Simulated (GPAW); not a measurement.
## 1T-VBrI monolayer: dipole along the normal against field, fitted and tested on a withheld row

System: 1T-VBrI monolayer, 1 I, 1 V and 1 Br in the cell. Cell as run: a = 3.988, b = 3.988, c = 21.016 Å, angles 90.0, 90.0, 120.0°, 3 atoms. From the study “1T-VBrI monolayer in an electric field”.

Method: GPAW, PAW setups; layer in a repeated cell with vacuum, relaxation of atoms and in-plane cell; induced dipole against applied field (GPAW 26.7.0). Settings shared by all rows: cutoff 400 eV. The levels nearest the Fermi level on the mesh lie 1.23 eV apart, so the slab is gapped there: the smearing puts the Fermi level inside the gap, and from either face the ionisation energy is the work function plus 0.64 eV. Both are Kohn-Sham levels on the mesh, and semilocal gaps are too small, so the affinity tends to come out too large and the ionisation energy too small. The relaxation of atoms and cell ran in a fully periodic cell without the dipole layer, so the atoms of this polar layer felt a small spurious field. One magnetic start was tried; another order may lie lower. The layer's cell and atoms come from the relaxation; spin-orbit coupling and temperature are left out.

Results; the value marked ? is withheld:

```csv
field (V/Å),dipole along the normal (e·Å)
-0.2,-0.1017
-0.1,-0.0650
-0.05,-0.0467
0,?
0.05,-0.0100
0.1,0.0084
0.2,0.0452
0.3,0.0820
```

Fit the rows given and predict the dipole along the normal at field = 0 V/Å.

**Law.** In a weak field the induced dipole is proportional to the field, so the points should lie on a straight line whose intercept is the permanent dipole. In symbols, p = c0 + c1 F, with dipole along the normal in e·Å.

**Fit.** Least squares on 7 rows: the means are 0.0428571 for F and -0.0125429 for the value; the sums about the means are Sxx = 0.182143 and Sxy = 0.0669179. So c1 = Sxy/Sxx = 0.367392 and c0 = -0.0125429 − c1 × 0.0428571 = -0.028288.

| field (V/Å) | computed | fit | computed − fit |
| --- | --- | --- | --- |
| -0.2 | -0.1017 | -0.10177 | 0.00007 |
| -0.1 | -0.0650 | -0.06503 | 0.00003 |
| -0.05 | -0.0467 | -0.04666 | -0.00004 |
| 0.05 | -0.0100 | -0.00992 | -0.00008 |
| 0.1 | 0.0084 | 0.00845 | -0.00005 |
| 0.2 | 0.0452 | 0.04519 | 0.00001 |
| 0.3 | 0.0820 | 0.08193 | 0.00007 |

The slope, 0.367 e Å²/V, is the response of the cell; times 14.40 eV Å it is a polarisability volume α of 5.29 Å³. Over the cell's area of 13.77 Å², 4πα/A = 4.83 Å, which in a slab model is d (1 − 1/ε).

**Prediction.** At field = 0 V/Å the law predicts -0.02829 e·Å. The computed value is -0.0282 e·Å, 0.00009 above the prediction (0.3 % of it). The row lies between fitted rows, so this is an interpolation. The miss is 1.6 times the rms residual of the fit, 0.00006.

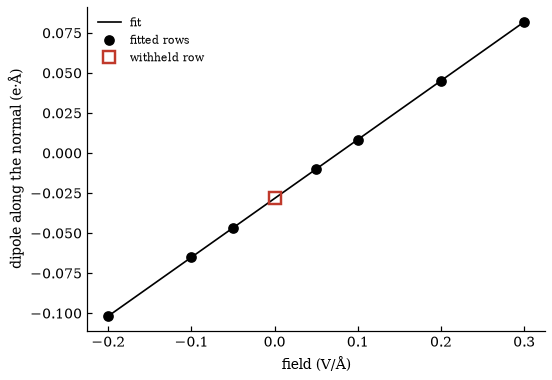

The rows, the fitted law and the withheld row.

Wall times in the study that this comes from, which may hold more runs than are used here (GPAW, whole script, PBE, spin-polarised, VIBr, 3 atoms, k-mesh 9×9, cutoff 400 eV): 8 runs, 69 s to 4.2 min each, on 1 thread of Arm Neoverse V1, shared host.

[Logs are printed without paths, hosts, clocks, repeated set-up lines and the standing remarks that a program may print on its own settings, such as how far it seeks lower states.]

[Hosts, paths, dates, database ids (printed as entryN), source tags and the programs' standing remarks are cut or masked in the printed files.]
